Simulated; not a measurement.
# How bonds meet in 69SiO₂–10CaO–10Na₂O–10BaO (mol %) glass

A 69SiO₂–10CaO–10Na₂O–10BaO (mol %) glass at 2.87 g/cm³. The cell comes from a melt at 4000 K, run with the pair potential of Pedone and co-workers (2006) and cooled to 300 K at 8 K/ps. After that cell and atoms were relaxed with PBE, which took the density from 2.98 to 2.87 g/cm³.

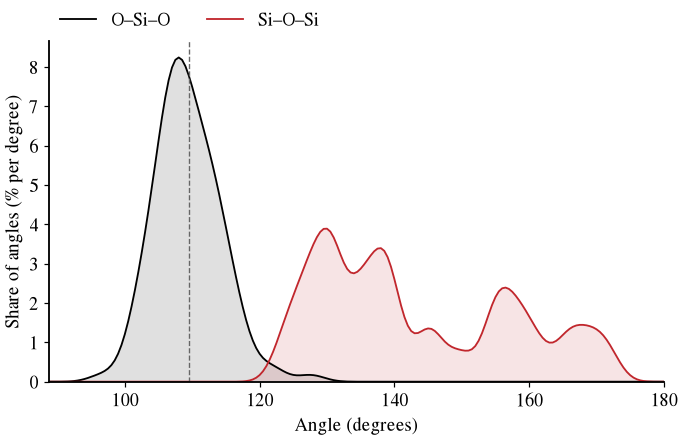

The O–Si–O angles average 109.3° with a standard deviation of 4.8°; every Si atom has four neighbours, and a regular tetrahedron has 109.5° (dashed). The Si–O–Si angles average 143.2° with a standard deviation of 14.4°. So the units are much alike, while the way they join varies: that is where the disorder of the network sits. The curves are smoothed by 2°.

Values given without a source come from calculations.

The run (cell relaxation, PBE, Ba3Na6Ca3Si20O49, 81 atoms, k-mesh 1×1×1, cutoff 420 eV) took 8.1 min on 4 threads of Arm Neoverse V1, shared host.
